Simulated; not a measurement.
**Nudged elastic band of Ge2H7Br**

The run: nudged elastic band of Ge2H7Br. Method and program: RKS B3LYP-D4/def2-SVP.

It belongs to a series of runs on one base structure; here: band between the two ends. Figures and captions count atoms from 1; the log counts them from 0 in places.

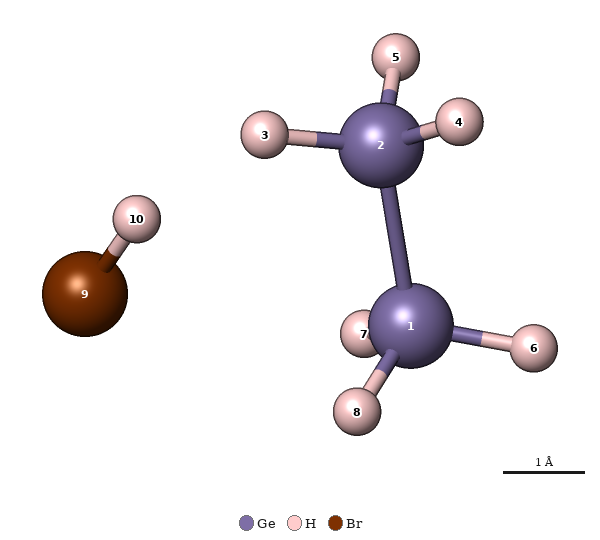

*The input geometry (ball-and-stick view, seen at a tilt; atoms are numbered from 1 in the order of the input). Sticks mark near contacts.*

Bond lengths as drawn: Br–H 1.43 Å, Ge–Ge 2.44 Å and Ge–H 1.54 to 1.55 Å.

Input:
```yaml
crystal:
  periodic: [false, false, false]
  atoms:
    - { symbol: Ge, position_ang: [0.292726, -0.013758, 0.13016] }
    - { symbol: Ge, position_ang: [0.300315, 0.010943, 2.5707] }
    - { symbol: H, position_ang: [-1.055093, -0.489311, 3.127222] }
    - { symbol: H, position_ang: [1.396692, -0.916847, 3.134767] }
    - { symbol: H, position_ang: [0.528699, 1.435694, 3.115822] }
    - { symbol: H, position_ang: [1.750698, -0.029234, -0.378608] }
    - { symbol: H, position_ang: [-0.414185, 1.238785, -0.419954] }
    - { symbol: H, position_ang: [-0.424548, -1.276254, -0.386655] }
    - { symbol: Br, position_ang: [-3.654033, 0.234507, 1.022371] }
    - { symbol: H, position_ang: [-2.823872, -0.194525, 2.106576] }
basis:
  gaussian: { orbitals: def2-SVP }
hamiltonian:
  xc: b3lyp
  dispersion: d4
neb:
  order_check: false
  images: 7
  f_tol: 0.05
  max_iterations: 60
  final_atoms:
    - { symbol: Ge, position_ang: [-0.4938098, 0.22940256, -0.68105662] }
    - { symbol: Ge, position_ang: [-0.15937517, -0.29880324, 3.44049755] }
    - { symbol: H, position_ang: [-0.48552672, -0.68003349, 4.89654919] }
    - { symbol: H, position_ang: [1.08113768, -1.08627634, 2.97449369] }
    - { symbol: H, position_ang: [0.1354859, 1.20970188, 3.35450723] }
    - { symbol: H, position_ang: [0.5358541, 0.87797368, 0.25771837] }
    - { symbol: H, position_ang: [-0.22501239, 0.59999499, -2.14901674] }
    - { symbol: H, position_ang: [-0.54710018, -1.2942194, -0.48675669] }
    - { symbol: Br, position_ang: [-2.59017123, 1.08496944, -0.11925208] }
    - { symbol: H, position_ang: [-1.35408318, -0.64271008, 2.53471711] }
  initial_path:
    images:
      - { positions_ang: [[0.292726, -0.013758, 0.13016], [0.300315, 0.010943, 2.5707], [-1.055093, -0.489311, 3.127222], [1.396692, -0.916847, 3.134767], [0.528699, 1.435694, 3.115822], [1.750698, -0.029234, -0.378608], [-0.414185, 1.238785, -0.419954], [-0.424548, -1.276254, -0.386655], [-3.654033, 0.234507, 1.022371], [-2.823872, -0.194525, 2.106576]] }
      - { positions_ang: [[0.22123644, -0.0103079, 0.09811949], [0.22360762, 0.00831324, 2.61601646], [-1.14245673, -0.47501083, 3.16108636], [1.31338064, -0.93558151, 3.16974461], [0.47506445, 1.43311615, 3.15454726], [1.68073442, -0.02172178, -0.41074018], [-0.49100376, 1.24517598, -0.4444407], [-0.4984112, -1.27350315, -0.41937695], [-3.38042828, 0.17555042, 0.97703138], [-2.50432459, -0.14603062, 2.12041326]] }
      - { positions_ang: [[0.14974688, -0.00685781, 0.06607898], [0.14690024, 0.00568347, 2.66133293], [-1.22982046, -0.46071066, 3.19495072], [1.23006928, -0.95431602, 3.20472223], [0.42142989, 1.4305383, 3.19327252], [1.61077083, -0.01420955, -0.44287236], [-0.56782251, 1.25156697, -0.46892741], [-0.57227439, -1.27075231, -0.45209889], [-3.10682356, 0.11659384, 0.93169176], [-2.18477719, -0.09753623, 2.13425052]] }
      - { positions_ang: [[0.07825732, -0.00340771, 0.03403847], [0.07019285, 0.00305371, 2.70664939], [-1.31718419, -0.4464105, 3.22881508], [1.14675792, -0.97305052, 3.23969984], [0.36779534, 1.42796045, 3.23199778], [1.54080725, -0.00669733, -0.47500454], [-0.64464127, 1.25795795, -0.49341411], [-0.64613759, -1.26800146, -0.48482084], [-2.83321885, 0.05763726, 0.88635214], [-1.86522978, -0.04904185, 2.14808778]] }
      - { positions_ang: [[0.00676775, 4.238e-05, 0.00199796], [-0.00651453, 0.00042394, 2.75196586], [-1.40454792, -0.43211033, 3.26267944], [1.06344656, -0.99178503, 3.27467745], [0.31416078, 1.4253826, 3.27072304], [1.47084367, 0.0008149, -0.50713672], [-0.72146002, 1.26434893, -0.51790081], [-0.72000079, -1.26525062, -0.51754278], [-2.55961413, -0.00131932, 0.84101252], [-1.54568237, -0.00054746, 2.16192505]] }
      - { positions_ang: [[-0.11837663, 0.05738243, -0.16876569], [-0.04472969, -0.07438285, 2.92409878], [-1.17479262, -0.49409112, 3.67114688], [1.06786934, -1.01540786, 3.19963151], [0.26949206, 1.37146242, 3.29166909], [1.23709628, 0.22010459, -0.31592295], [-0.59734811, 1.09826045, -0.92567979], [-0.67677564, -1.27249281, -0.50984626], [-2.5672534, 0.27025287, 0.60094637], [-1.49778258, -0.16108812, 2.25512306]] }
      - { positions_ang: [[-0.24352102, 0.11472247, -0.33952933], [-0.08294485, -0.14918965, 3.09623171], [-0.94503732, -0.55607191, 4.07961432], [1.07229212, -1.03903069, 3.12458557], [0.22482334, 1.31754224, 3.31261513], [1.00334888, 0.43939429, -0.12470917], [-0.4732362, 0.93217196, -1.33345878], [-0.63355049, -1.27973501, -0.50214974], [-2.57489268, 0.54182506, 0.36088022], [-1.44988278, -0.32162877, 2.34832108]] }
      - { positions_ang: [[-0.36866541, 0.17206252, -0.51029298], [-0.12116001, -0.22399645, 3.26836463], [-0.71528202, -0.6180527, 4.48808175], [1.0767149, -1.06265351, 3.04953963], [0.18015462, 1.26362206, 3.33356118], [0.76960149, 0.65868399, 0.0665046], [-0.3491243, 0.76608347, -1.74123776], [-0.59032534, -1.28697721, -0.49445322], [-2.58253196, 0.81339725, 0.12081407], [-1.40198298, -0.48216942, 2.44151909]] }
      - { positions_ang: [[-0.4938098, 0.22940256, -0.68105662], [-0.15937517, -0.29880324, 3.44049755], [-0.48552672, -0.68003349, 4.89654919], [1.08113768, -1.08627634, 2.97449369], [0.1354859, 1.20970188, 3.35450723], [0.5358541, 0.87797368, 0.25771837], [-0.22501239, 0.59999499, -2.14901674], [-0.54710018, -1.2942194, -0.48675669], [-2.59017123, 1.08496944, -0.11925208], [-1.35408318, -0.64271008, 2.53471711]] }
```

Machine: 4 threads of Arm Neoverse V1, 24 GiB of memory available, shared host.

Run as:
```bash
dft run input.yaml --threads 4 --pin off --max-ram 5120MiB --backend cpu --events-out ev --progress --plain --runs-dir out
```

What the program printed:
```
Engine: dft, aarch64-unknown-linux-gnu
Functional definition: B3LYP
  parameter a0 = 0.2
  parameter ax = 0.72
  parameter ac = 0.81
  exchange = (1 - a0 - ax)*slater_x + ax*b88_x + a0*exact_x
  correlation = (1 - ac)*vwn_rpa_c + ac*lyp_c
1399 factors; integrals over basis functions are off by at most 3.3e-4 eV
mean field evaluation 1: about -183176.7944 eV, gradient 2.3e1 eV
mean field evaluation 2: about -183177.1398 eV, gradient 2.0e1 eV
mean field evaluation 4: about -183177.4914 eV, gradient 2.4e-1 eV
mean field evaluation 8: about -183177.4951 eV, gradient 2.3e-2 eV
mean field -183177.49508785 eV, -6731.6487823128 hartree, gradient 3.3e-5 eV, S^2 0.000000; 0 other end points of the search recorded, 0 dependent functions left out
the calculation of the forces begins
reference -183177.49539316 eV, -6731.6487935328 hartree; 53, 53 occupied and 78, 78 virtual orbitals, 1399 factors
1396 factors; integrals over basis functions are off by at most 9.2e-4 eV
mean field evaluation 16: about -183177.4939 eV, gradient 2.3e1 eV
mean field -183177.97528450 eV, -6731.6664292144 hartree, gradient 1.1e-5 eV, S^2 0.000000; 0 other end points of the search recorded, 0 dependent functions left out
[... from here on the field's lines of each further geometry are left out, up to the last ...]
NEB iter   1: max|band force component| = 6.806e0 eV/Å  barrier→ = 4.4926 eV  barrier← = 4.9587 eV  Δτ_max = 0.2000 Å  (219 SCF iters)
NEB iter   2: max|band force component| = 2.341e0 eV/Å  barrier→ = 2.9707 eV  barrier← = 3.4368 eV  Δτ_max = 0.2000 Å  (192 SCF iters)
NEB iter   3: max|band force component| = 1.965e0 eV/Å  barrier→ = 2.3291 eV  barrier← = 2.7952 eV  Δτ_max = 0.2000 Å  (181 SCF iters)
NEB iter   4: max|band force component| = 1.715e0 eV/Å  barrier→ = 1.8758 eV  barrier← = 2.3420 eV  Δτ_max = 0.2000 Å  (186 SCF iters)
NEB iter   5: max|band force component| = 1.203e0 eV/Å  barrier→ = 2.2608 eV  barrier← = 2.7269 eV  Δτ_max = 0.2000 Å  (184 SCF iters)
NEB iter   6: max|band force component| = 1.834e0 eV/Å  barrier→ = 2.3957 eV  barrier← = 2.8619 eV  Δτ_max = 0.1019 Å  (192 SCF iters)
NEB iter   7: max|band force component| = 2.293e0 eV/Å  barrier→ = 2.0383 eV  barrier← = 2.5044 eV  Δτ_max = 0.0504 Å  (186 SCF iters)
NEB iter   8: max|band force component| = 1.943e0 eV/Å  barrier→ = 1.8066 eV  barrier← = 2.2728 eV  Δτ_max = 0.0996 Å  (177 SCF iters)
NEB iter   9: max|band force component| = 7.001e-1 eV/Å  barrier→ = 1.6923 eV  barrier← = 2.1584 eV  Δτ_max = 0.2000 Å  (175 SCF iters)
NEB iter  10: max|band force component| = 9.515e-1 eV/Å  barrier→ = 1.9257 eV  barrier← = 2.3918 eV  Δτ_max = 0.1003 Å  (168 SCF iters)
NEB iter  11: max|band force component| = 6.257e-1 eV/Å  barrier→ = 1.8835 eV  barrier← = 2.3496 eV  Δτ_max = 0.1007 Å  (171 SCF iters)
NEB iter  12: max|band force component| = 5.698e-1 eV/Å  barrier→ = 1.8156 eV  barrier← = 2.2817 eV  CI = image 3  Δτ_max = 0.1632 Å  (169 SCF iters)
NEB iter  13: max|band force component| = 3.163e-1 eV/Å  barrier→ = 1.8672 eV  barrier← = 2.3333 eV  CI = image 3  Δτ_max = 0.1536 Å  (171 SCF iters)
NEB iter  14: max|band force component| = 4.752e-1 eV/Å  barrier→ = 1.8454 eV  barrier← = 2.3115 eV  CI = image 3  Δτ_max = 0.0757 Å  (174 SCF iters)
NEB iter  15: max|band force component| = 1.929e-1 eV/Å  barrier→ = 1.8332 eV  barrier← = 2.2993 eV  CI = image 3  Δτ_max = 0.0672 Å  (169 SCF iters)
NEB iter  16: max|band force component| = 1.085e-1 eV/Å  barrier→ = 1.8305 eV  barrier← = 2.2966 eV  CI = image 3  Δτ_max = 0.1058 Å  (166 SCF iters)
NEB iter  17: max|band force component| = 1.548e-1 eV/Å  barrier→ = 1.8284 eV  barrier← = 2.2945 eV  CI = image 3  Δτ_max = 0.0531 Å  (168 SCF iters)
NEB iter  18: max|band force component| = 1.473e-1 eV/Å  barrier→ = 1.8267 eV  barrier← = 2.2928 eV  CI = image 3  Δτ_max = 0.0531 Å  (161 SCF iters)
NEB iter  19: max|band force component| = 1.133e-1 eV/Å  barrier→ = 1.8252 eV  barrier← = 2.2914 eV  CI = image 3  Δτ_max = 0.0530 Å  (168 SCF iters)
NEB iter  20: max|band force component| = 1.045e-1 eV/Å  barrier→ = 1.8244 eV  barrier← = 2.2906 eV  CI = image 3  Δτ_max = 0.0531 Å  (164 SCF iters)
NEB iter  21: max|band force component| = 9.782e-2 eV/Å  barrier→ = 1.8239 eV  barrier← = 2.2900 eV  CI = image 3  Δτ_max = 0.0531 Å  (163 SCF iters)
NEB iter  22: max|band force component| = 7.314e-2 eV/Å  barrier→ = 1.8236 eV  barrier← = 2.2897 eV  CI = image 3  Δτ_max = 0.0531 Å  (164 SCF iters)
the calculation of the forces begins
reference -183177.97836707 eV, -6731.6665424965 hartree; 53, 53 occupied and 78, 78 virtual orbitals, 1396 factors
1399 factors; integrals over basis functions are off by at most 7.2e-4 eV
mean field -183175.62225935 eV, -6731.5799571351 hartree, gradient 3.5e-5 eV, S^2 0.000000; 1 other end points of the search recorded, 0 dependent functions left out
the calculation of the forces begins
reference -183175.62254922 eV, -6731.5799677876 hartree; 53, 53 occupied and 78, 78 virtual orbitals, 1399 factors
NEB iter  23: max|band force component| = 4.431e-2 eV/Å  barrier→ = 1.8233 eV  barrier← = 2.2894 eV  CI = image 3  Δτ_max = 0.0000 Å  (341 SCF iters)
```

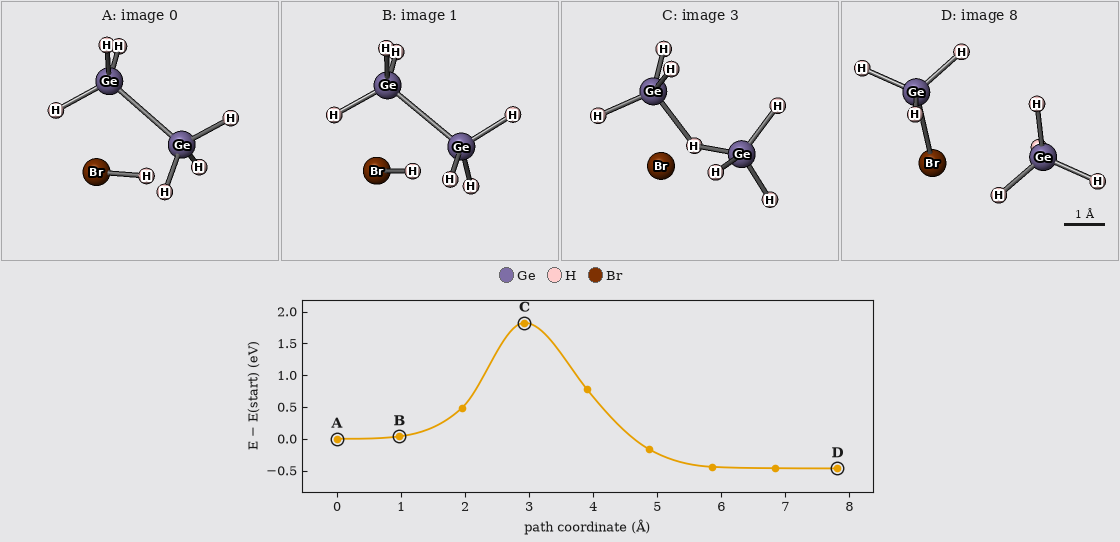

*Images of the last band (counted from 0; ball-and-stick, seen at a tilt) above the energy along the path; the line is a cubic interpolation that uses the forces.*

The highest image is number 3, 1.823 eV above the start and 2.289 eV above the end (the climbing image); the end lies 0.466 eV below the start. The path is 7.81 Å long. The band converged in 23 iterations.

```
Total energy: -183175.98746484 eV, -6731.5933781892 hartree
Atom 0 at    -0.260170     0.042986     0.026969 Å, force     0.010492     0.003372    -0.004721 eV/Å
Atom 1 at    -0.051253    -0.014852     2.861382 Å, force    -0.010568    -0.000875     0.005885 eV/Å
Atom 2 at    -1.139849    -0.171967     3.932981 Å, force     0.002216     0.002236    -0.002402 eV/Å
Atom 3 at     0.943275    -1.187080     2.854992 Å, force     0.002364    -0.005760    -0.000314 eV/Å
Atom 4 at     0.666136     1.341935     2.942399 Å, force     0.006645     0.005772     0.000353 eV/Å
Atom 5 at     1.265816     0.147862     0.344098 Å, force    -0.003186    -0.000542    -0.000149 eV/Å
Atom 6 at    -0.700136     1.356366    -0.614618 Å, force    -0.003038     0.002034     0.000037 eV/Å
Atom 7 at    -0.512909    -1.294306    -0.664279 Å, force    -0.000162    -0.003587    -0.003735 eV/Å
Atom 8 at    -3.093827    -0.153271     0.806187 Å, force    -0.002107    -0.002384    -0.000544 eV/Å
Atom 9 at    -1.219684    -0.067674     1.532290 Å, force    -0.002656    -0.000267     0.005591 eV/Å
Dipole moment:     1.071600     0.060039     0.174060 e Å
this run last wrote the band of iteration 23 to [file]
```

The last band as extended XYZ (Å, eV, eV/Å):
```
10
Properties=species:S:1:pos:R:3:forces:R:3 image=0 energy=-183177.81047
Ge    0.2927   -0.0138    0.1302    0.0000  -0.0006  -0.0289
Ge    0.3003    0.0109    2.5707    0.0203   0.0084   0.0030
H    -1.0551   -0.4893    3.1272   -0.0204  -0.0053   0.0116
H     1.3967   -0.9168    3.1348   -0.0040  -0.0033  -0.0004
H     0.5287    1.4357    3.1158    0.0007   0.0005   0.0014
H     1.7507   -0.0292   -0.3786   -0.0031   0.0047   0.0044
H    -0.4142    1.2388   -0.4200   -0.0001  -0.0094   0.0034
H    -0.4245   -1.2763   -0.3867    0.0062   0.0034   0.0018
Br   -3.6540    0.2345    1.0224    0.0075  -0.0006   0.0070
H    -2.8239   -0.1945    2.1066   -0.0073   0.0023  -0.0032
10
Properties=species:S:1:pos:R:3:forces:R:3 image=1 energy=-183177.77286
Ge    0.1821    0.0356    0.1780    0.0371   0.0039  -0.0009
Ge    0.2641    0.0271    2.6225    0.0347   0.0039  -0.0173
H    -1.1229   -0.1113    3.2993   -0.0110   0.0005  -0.0643
H     1.1255   -1.1590    3.0999    0.0136   0.0018   0.0290
H     0.8852    1.3476    3.1200    0.0153  -0.0014   0.0267
H     1.6504    0.1164   -0.2861    0.0250   0.0016  -0.0596
H    -0.5884    1.2563   -0.3583    0.0163  -0.0033   0.0220
H    -0.4546   -1.2543   -0.3721    0.0164   0.0026   0.0220
Br   -3.6049   -0.1401    0.9443   -0.0566  -0.0009  -0.0155
H    -2.4392   -0.1184    1.7748   -0.0909  -0.0087   0.0578
10
Properties=species:S:1:pos:R:3:forces:R:3 image=2 energy=-183177.32479
Ge   -0.0187    0.0442    0.1837    0.2682   0.0147   0.1554
Ge    0.0818    0.0027    2.6971    0.1175   0.0123  -0.1580
H    -1.1099   -0.1458    3.6764   -0.0073   0.0065  -0.2780
H     1.0385   -1.1816    2.9304    0.0868   0.0079   0.0918
H     0.7789    1.3429    2.9980    0.0850   0.0012   0.0829
H     1.5089    0.1449    0.0746    0.2701   0.0183  -0.2551
H    -0.6701    1.2828   -0.4670    0.0506  -0.0703   0.1578
H    -0.5109   -1.2425   -0.5115    0.0450   0.0642   0.1503
Br   -3.2942   -0.1486    0.9847   -0.2051  -0.0177   0.1435
H    -1.9069   -0.0988    1.4561   -0.7108  -0.0370  -0.0905
10
Properties=species:S:1:pos:R:3:forces:R:3 image=3 energy=-183175.98717
Ge   -0.2602    0.0430    0.0270    0.0105   0.0034  -0.0047
Ge   -0.0513   -0.0149    2.8614   -0.0106  -0.0009   0.0059
H    -1.1398   -0.1720    3.9330    0.0022   0.0022  -0.0024
H     0.9433   -1.1871    2.8550    0.0024  -0.0058  -0.0003
H     0.6661    1.3419    2.9424    0.0066   0.0058   0.0004
H     1.2658    0.1479    0.3441   -0.0032  -0.0005  -0.0001
H    -0.7001    1.3564   -0.6146   -0.0030   0.0020   0.0000
H    -0.5129   -1.2943   -0.6643   -0.0002  -0.0036  -0.0037
Br   -3.0938   -0.1533    0.8062   -0.0021  -0.0024  -0.0005
H    -1.2197   -0.0677    1.5323   -0.0027  -0.0003   0.0056
10
Properties=species:S:1:pos:R:3:forces:R:3 image=4 energy=-183177.03167
Ge   -0.4821    0.0454   -0.2264   -0.3728   0.0139  -0.3724
Ge   -0.0864   -0.0325    3.0814   -0.0489  -0.0179   0.2770
H    -1.0862   -0.1761    4.2315    0.1619   0.0016   0.4010
H     0.9264   -1.1861    2.9820    0.0246  -0.0018   0.1347
H     0.6374    1.3256    3.0548    0.0154  -0.0136   0.1197
H     0.9137    0.1378    0.4845   -0.4837  -0.0201   0.1539
H    -0.6237    1.3896   -0.9360    0.0478   0.0264  -0.4207
H    -0.4373   -1.2915   -0.9622    0.0424  -0.0103  -0.3918
Br   -2.8598   -0.1116    0.4529    0.3010   0.0556  -0.3988
H    -1.0047   -0.1004    1.8599    0.3124  -0.0337   0.4974
10
Properties=species:S:1:pos:R:3:forces:R:3 image=5 energy=-183177.97774
Ge   -0.5325    0.0727   -0.5273   -0.0494   0.0338  -0.1495
Ge   -0.0952   -0.0656    3.2918   -0.0116  -0.0203   0.1098
H    -0.8936   -0.1746    4.5982    0.1391   0.0025   0.2165
H     0.9355   -1.2041    3.1509    0.0112   0.0109   0.1042
H     0.6327    1.2904    3.1869   -0.0038  -0.0185   0.0777
H     0.5629    0.1516    0.5553   -0.2398   0.0100   0.0233
H    -0.4908    1.3670   -1.3445    0.0550  -0.0402  -0.2442
H    -0.3600   -1.2466   -1.2850    0.0467   0.0269  -0.2343
Br   -2.7545   -0.0141    0.2365    0.0853   0.0376  -0.1215
H    -1.1071   -0.1766    2.1597   -0.0326  -0.0428   0.2181
10
Properties=species:S:1:pos:R:3:forces:R:3 image=6 energy=-183178.25176
Ge   -0.5334    0.1302   -0.7567   -0.0271   0.0076  -0.0451
Ge   -0.1097   -0.1431    3.5035   -0.0092  -0.0053  -0.0038
H    -0.6529   -0.2276    4.9412    0.0154  -0.0019   0.0284
H     0.9582   -1.2342    3.2895    0.0035  -0.0011   0.0108
H     0.5361    1.2380    3.2764   -0.0087  -0.0021   0.0058
H     0.3748    0.3204    0.4649    0.0116   0.0167   0.0222
H    -0.3193    1.2508   -1.7854    0.0085  -0.0077  -0.0313
H    -0.3479   -1.2651   -1.3713    0.0076  -0.0086  -0.0302
Br   -2.7504    0.2761   -0.0419    0.0006   0.0130  -0.0187
H    -1.2581   -0.3455    2.5022   -0.0022  -0.0106   0.0618
10
Properties=species:S:1:pos:R:3:forces:R:3 image=7 energy=-183178.27326
Ge   -0.5128    0.2021   -0.7771   -0.0070  -0.0012   0.0010
Ge   -0.1379   -0.2529    3.5209   -0.0047   0.0007  -0.0035
H    -0.5988   -0.3484    4.9872    0.0002  -0.0013   0.0050
H     1.0883   -1.1632    3.3127    0.0061  -0.0007  -0.0017
H     0.2516    1.2013    3.1972   -0.0048   0.0018  -0.0022
H     0.4854    0.5688    0.3320    0.0057   0.0023   0.0037
H    -0.2318    0.9902   -2.0665    0.0025   0.0018  -0.0071
H    -0.5336   -1.3129   -1.0353   -0.0015  -0.0036   0.0019
Br   -2.6384    0.8171   -0.0368    0.0033   0.0048  -0.0003
H    -1.2747   -0.7022    2.5880    0.0002  -0.0047   0.0031
10
Properties=species:S:1:pos:R:3:forces:R:3 image=8 energy=-183178.27660
Ge   -0.4938    0.2294   -0.6811    0.0001  -0.0094  -0.0143
Ge   -0.1594   -0.2988    3.4405   -0.0022  -0.0006   0.0094
H    -0.4855   -0.6800    4.8965    0.0009  -0.0001   0.0001
H     1.0811   -1.0863    2.9745   -0.0007   0.0018  -0.0052
H     0.1355    1.2097    3.3545   -0.0019   0.0007  -0.0045
H     0.5359    0.8780    0.2577    0.0007   0.0018   0.0082
H    -0.2250    0.6000   -2.1490   -0.0001   0.0039   0.0016
H    -0.5471   -1.2942   -0.4868   -0.0029   0.0017   0.0030
Br   -2.5902    1.0850   -0.1193    0.0038   0.0004   0.0028
H    -1.3541   -0.6427    2.5347    0.0024  -0.0003  -0.0012
```

Summary:

| quantity | value |
| --- | --- |
| outcome | converged |
| highest image above the start | 1.823 eV |
| highest image above the end | 2.289 eV |
| wall time | 7.3 min (CPU time 27 min) |
| peak memory | 0.43 GiB |

Notes:

Whether the highest image is a saddle point, and of what order, was not checked.
